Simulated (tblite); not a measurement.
## Relaxed scan, with input and output: C4H4N2O2Se

C4H4N2O2Se, computed with GFN2-xTB relaxed scan under a harmonic restraint, gas phase (tblite 0.8.0).

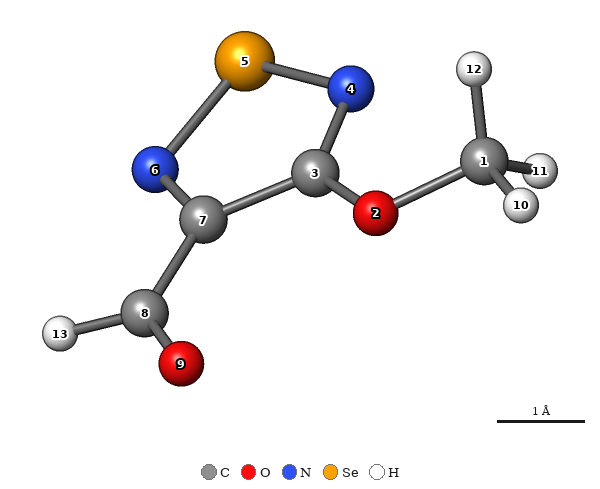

Figure 1. The structure (ball-and-stick view, seen at a tilt; atoms are numbered from 1 in the order of the input). Bond lengths as drawn: C–C 1.45 to 1.46 Å, C–H 1.09 to 1.11 Å, C–N 1.31 Å, C–O 1.20 to 1.42 Å and N–Se 1.75 to 1.77 Å.

Key numbers

- outcome: converged
- hardware: 1 CPU thread, shared host
- wall time: 3.2 s
- peak memory: 0.19 GiB

Input
```
{"job": {"xc": "GFN2-xTB", "basis": "xTB", "coordinate": [["t", [3, 2, 1, 0], 0.5], ["t", [6, 2, 1, 0], 0.5]], "kind": "drive"}, "charge": 0, "multiplicity": 1}
C     -2.169889    -0.626853     0.229408
O     -0.782121    -0.747575    -0.030444
C     -0.067183     0.349439     0.080697
N     -0.575654     1.513736     0.409559
Se     0.718799     2.720163     0.450322
N      1.919225     1.532344     0.002609
C      1.359713     0.353589    -0.153978
C      2.166156    -0.805949    -0.531947
O      1.746289    -1.919692    -0.703936
H     -2.586303    -1.622155     0.094255
H     -2.338666    -0.275147     1.249844
H     -2.629984     0.079121    -0.465842
H      3.235231    -0.550535    -0.648274
```

The first line tells a small driver script what to run in tblite; the rest is the geometry in Å.

Run as:
```bash
OMP_NUM_THREADS=1 python <driver script> task.json out
```

Output
```
point  coordinate     E/eV
  0    104.300     -754.51012
  1    118.900     -754.42983
  2    133.800     -754.32239
  3    149.000     -754.23365
  4    164.400     -754.16383
  5    179.900     -754.14591
  6    195.100     -754.17360
  7    210.100     -754.20758
  8    225.100     -754.24426
  9    239.900     -754.26323
 10    254.800     -754.27413
 11    269.600     -754.26389
```

Hardware: one thread of Intel Xeon Platinum 8488C. The machine was shared with other jobs.
